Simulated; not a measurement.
Si2NH6Cl: frequency calculation

The run: frequency calculation of Si2NH6Cl, SMILES N[SiH]([SiH3])Cl. Method and program: MP2/6-31G*, RHF.

The geometry was optimised with MP2/6-31G*. Figures and captions count atoms from 1; the log counts them from 0 in places.

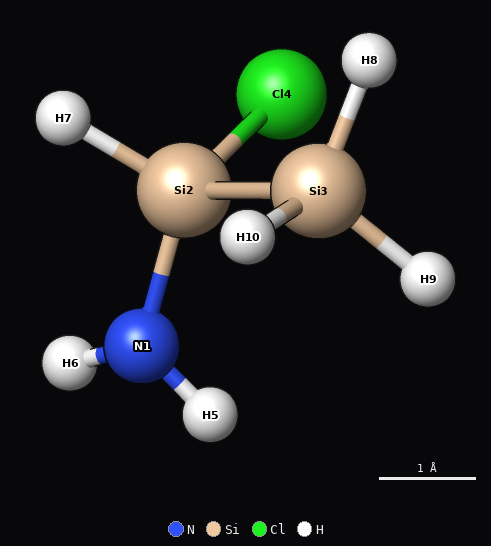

Figure 1. The structure as given in the input (ball-and-stick view, seen at a tilt; atoms are numbered from 1 in the order of the input). Bond lengths as drawn: Cl–Si 2.09 Å, H–N 1.01 Å, H–Si 1.48 to 1.49 Å, N–Si 1.72 Å and Si–Si 2.33 Å.

**Input file**
```yaml
crystal:
  periodic: [false, false, false]
  atoms:
    - {symbol: N, position_ang: [-0.483837, 1.647184, -0.465156]}
    - {symbol: Si, position_ang: [-0.092672, 0.009857, -0.837577]}
    - {symbol: Si, position_ang: [0.675516, -1.033088, 1.103599]}
    - {symbol: Cl, position_ang: [-1.685492, -1.135598, -1.560994]}
    - {symbol: H, position_ang: [-1.066032, 1.858664, 0.337897]}
    - {symbol: H, position_ang: [-0.654639, 2.305401, -1.218384]}
    - {symbol: H, position_ang: [0.886961, 0.051893, -1.948631]}
    - {symbol: H, position_ang: [0.888183, -2.483999, 0.869176]}
    - {symbol: H, position_ang: [-0.338128, -0.857415, 2.178491]}
    - {symbol: H, position_ang: [1.953139, -0.414101, 1.544678]}
basis:
  gaussian:
    orbitals: "6-31G*"
correlation:
  method: mp2
phonons:
  temperatures: {t_min: 298.15, t_max: 298.15, t_step: 1}
```

Machine: 1 thread of Intel Xeon @ 2.50GHz (Skylake/Cascade Lake), 16 GiB of memory available, shared host.

Launch command:
```bash
dft run input.yaml --threads 1 --pin off --max-ram 3480MiB --events-out events.jsonl --progress --plain --runs-dir runs
```

**What the program printed**
```
Functional definition: HF
  name "HF"
  exchange = exact_x
  correlation = 0
these checks for a lower state are left out or cut short: cluster_reference
897 factors; integrals over basis functions are off by at most 7.4e-4 eV
mean field evaluation 1: about -29802.8709 eV, gradient 3.0e1 eV
mean field evaluation 2: about -29802.9384 eV, gradient 3.0e1 eV
mean field evaluation 4: about -29805.3436 eV, gradient 3.0e0 eV
mean field evaluation 8: about -29805.3826 eV, gradient 1.4e-1 eV
mean field -29805.38269691 eV, -1095.3276112974 hartree, gradient 2.4e-6 eV, S^2 0.000000; 0 other end points of the search recorded, 0 dependent functions left out
16 core orbitals not correlated: weight in the atoms' cores, before any rotation towards them, 1.000 or more for the frozen orbitals, at most 0.000 for the correlated occupied ones
reference -29805.38269691 eV, -1095.3276112974 hartree; 13, 13 occupied and 55, 55 virtual orbitals, 897 factors
second order -12.26965556 eV of doubles, -0.00000000 eV of singles
the calculation of the forces begins
mean field evaluation 16: about -29805.3827 eV, gradient 2.4e-6 eV
these checks for a lower state are left out or cut short: starts, cluster_reference, orbital_swaps, neighbouring_geometries, increment
897 factors; integrals over basis functions are off by at most 7.4e-4 eV
mean field -29805.38125746 eV, -1095.3275583985 hartree, gradient 3.1e-6 eV, S^2 0.000000; 0 other end points of the search recorded, 0 dependent functions left out
[... from here on the field's lines of each further geometry are left out, up to the last ...]
16 core orbitals not correlated: weight in the atoms' cores, before any rotation towards them, 1.000 or more for the frozen orbitals, at most 0.000 for the correlated occupied ones
reference -29805.38253829 eV, -1095.3276054684 hartree; 13, 13 occupied and 55, 55 virtual orbitals, 897 factors
second order -12.26980462 eV of doubles, -0.00000000 eV of singles
the calculation of the forces begins
these checks for a lower state are left out or cut short: starts, cluster_reference, orbital_swaps, neighbouring_geometries, increment
897 factors; integrals over basis functions are off by at most 7.4e-4 eV
mean field -29805.38283202 eV, -1095.3276162628 hartree, gradient 8.6e-7 eV, S^2 0.000000; 0 other end points of the search recorded, 0 dependent functions left out
16 core orbitals not correlated: weight in the atoms' cores, before any rotation towards them, 1.000 or more for the frozen orbitals, at most 0.000 for the correlated occupied ones
reference -29805.38283202 eV, -1095.3276162628 hartree; 13, 13 occupied and 55, 55 virtual orbitals, 897 factors
second order -12.26950867 eV of doubles, -0.00000000 eV of singles
the calculation of the forces begins
Total energy: -29817.65235246 eV, -1095.7785128224 hartree
Atom 0 at    -0.483837     1.647184    -0.465156 Å, force     0.000084    -0.001569     0.001533 eV/Å
Atom 1 at    -0.092672     0.009857    -0.837577 Å, force    -0.000831    -0.000764     0.000058 eV/Å
Atom 2 at     0.675516    -1.033088     1.103599 Å, force     0.000399     0.000320     0.000400 eV/Å
Atom 3 at    -1.685492    -1.135598    -1.560994 Å, force     0.001330     0.000408    -0.000394 eV/Å
Atom 4 at    -1.066032     1.858664     0.337897 Å, force     0.000435     0.000266    -0.001043 eV/Å
Atom 5 at    -0.654639     2.305401    -1.218384 Å, force    -0.000222     0.001335    -0.000015 eV/Å
Atom 6 at     0.886961     0.051893    -1.948631 Å, force    -0.000404    -0.000706    -0.001120 eV/Å
Atom 7 at     0.888183    -2.483999     0.869176 Å, force    -0.001191    -0.000053    -0.000935 eV/Å
Atom 8 at    -0.338128    -0.857415     2.178491 Å, force     0.000253    -0.000499     0.001082 eV/Å
Atom 9 at     1.953139    -0.414101     1.544678 Å, force     0.000147     0.001263     0.000435 eV/Å
Dipole moment:     0.090886     0.433846     0.156692 e Å
Vibrations: 95.42 132.10 176.70 240.46 315.17 429.67 485.00 532.38 540.39 568.75 736.38 857.55 882.07 920.02 970.08 976.00 977.55 1656.06 2297.58 2312.13 2322.73 2330.95 3591.15 3698.09 cm⁻¹, zero-point energy 1.738531 eV
Checks for a lower state left out: cluster_reference
```

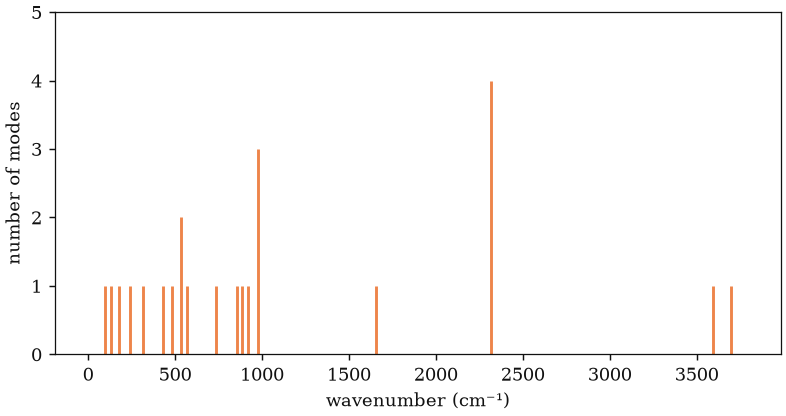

Figure 2. Harmonic vibrational wavenumbers from the force constants; neighbouring modes closer than 16 cm⁻¹ are counted in one stick. 24 modes from 95 to 3698 cm⁻¹, none imaginary.

**Key numbers**

```json
{"quantity": "outcome", "value": "converged"}
{"quantity": "total energy", "value": "−1095.778513 hartree"}
{"quantity": "SCF energy", "value": "−1095.327611 hartree"}
{"quantity": "MP2 energy", "value": "−1095.778513 hartree"}
{"quantity": "correlation energy", "value": "−0.450902 hartree"}
{"quantity": "basis functions", "value": "84"}
{"quantity": "largest force", "value": "0.002 eV/Å"}
{"quantity": "SCF solution under orbital rotations", "value": "stable"}
{"quantity": "zero-point energy", "value": "0.063890 hartree"}
{"quantity": "wavenumbers, lowest and highest", "value": "95 and 3698 cm⁻¹"}
{"quantity": "wall time", "value": "6.2 min"}
{"quantity": "peak memory", "value": "0.2 GiB"}
```
